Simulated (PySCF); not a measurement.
**SiH₃F: frequency calculation**

The run: frequency calculation of SiH₃F. Method and program: RKS PBE0-D4/def2-TZVP, density fitting (PySCF 2.14.0).

The geometry comes from this level: PBE0-D4/def2-TZVP.

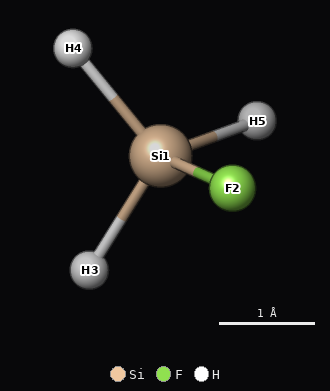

Figure 1. The input geometry (ball-and-stick view, seen at an oblique angle; atoms are numbered from 1 in the order of the input).

Input file:
```python
import json, numpy as np
from pyscf import gto, scf, dft, mp, cc
EV, BOHR = 27.211386245988, 0.529177210903
mol = gto.M(atom="""
Si -0.400551 0.653472 -1.108202
F 1.151528 0.373342 -0.838948
H -1.087724 -0.649268 -1.270180
H -0.948916 1.391855 0.053545
H -0.520464 1.462943 -2.343624
""", basis="def2-tzvp", charge=0, spin=0, max_memory=8670, verbose=0)
def mean_field(mol, dm=None):
    mf = dft.RKS(mol, xc="pbe0").density_fit()
    mf.conv_tol = 1e-9; mf.grids.level = 4
    mf.kernel(dm0=dm)
    if not mf.converged: mf = mf.newton().run(mf.mo_coeff, mf.mo_occ)
    assert mf.converged
    return mf
def d4(mol):
    from pyscf.dispersion.dftd4 import DFTD4Dispersion
    real = gto.M(atom=[(mol.atom_pure_symbol(i), mol.atom_coord(i)) for i in range(5)], unit='B', charge=mol.charge, spin=None, basis='def2-svp', verbose=0)
    r = DFTD4Dispersion(real, xc="pbe0", atm=True).get_dispersion(grad=True); return r["energy"], r["gradient"]
def energy_and_gradient(mol, dm=None):
    mf = mean_field(mol, dm); e, g = d4(mol)
    return mf, (mf.e_tot + e) * EV, (mf.nuc_grad_method().kernel()[:5] + g) * EV / BOHR
out = {}
from pyscf.hessian import thermo
mf = mean_field(mol); n = mol.natm; h = mf.Hessian().kernel(); x0 = mol.atom_coords()
for i in range(n):
    for a in range(3):
        g = []
        for s in (1, -1):
            x = x0.copy(); x[i, a] += s * 0.005; g.append(d4(mol.set_geom_(x, unit='B', inplace=False))[1])
        h[i, :, a, :] += (g[0] - g[1]) / 0.01
for i in range(n): h[i, i] -= h[i].sum(0)  # translational sum rule: the analytic Hessian lacks the grid's response
w = thermo.harmonic_analysis(mol, h, imaginary_freq=False)['freq_wavenumber']; r = w[w > 0] * 1.239842e-4; T = [298.15, 498.15, 698.15, 898.15]
print("Vibrations: " + " ".join(f"{a:.2f}" for a in w) + f" cm⁻¹, zero-point energy {r.sum() / 2:.6f} eV")
A = [r.sum() / 2 + 8.617333e-5 * t * np.log(1 - np.exp(-r / 8.617333e-5 / t)).sum() for t in T]
out.update(energy=(mf.e_tot + d4(mol)[0]) * EV, converged=True, hessian=(h.transpose(0, 2, 1, 3).reshape(3 * n, -1) * EV / BOHR**2).round(5).tolist(), temperatures=T, free_energy=A)
out['s2'] = mf.spin_square()[0]; out['nelec'] = mol.nelec
print(f"Total energy {out['energy']:.6f} eV, <S^2> {out['s2']:.4f}")
json.dump(out, open("out.json", "w"), default=float)
```

Launched with:
```bash
OMP_NUM_THREADS=4 python run.py
```

Log:
```
Vibrations: 722.40 722.42 879.73 955.52 955.82 986.48 2247.17 2255.05 2255.46 cm⁻¹, zero-point energy 0.742668 eV
Total energy -10640.189428 eV, <S^2> 0.0000
```

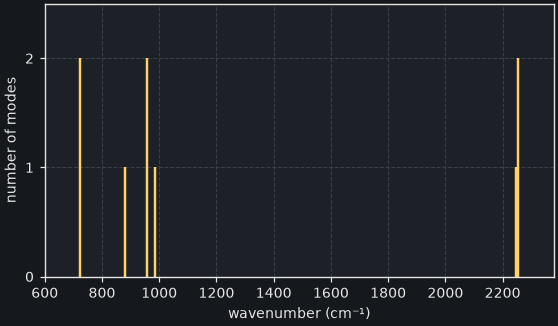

Figure 2. Harmonic vibrational wavenumbers from the force constants; neighbouring modes closer than 7 cm⁻¹ are counted in one stick. 9 modes from 722 to 2255 cm⁻¹, none imaginary.

Summary:

- outcome: converged
- total energy: −10640.1894 eV
- hardware: 4 threads of Intel Xeon @ 2.50GHz, 180 GiB of memory available, shared host
- wall time: 47 s (CPU time 2.4 min)
- peak memory: 1.2 GiB
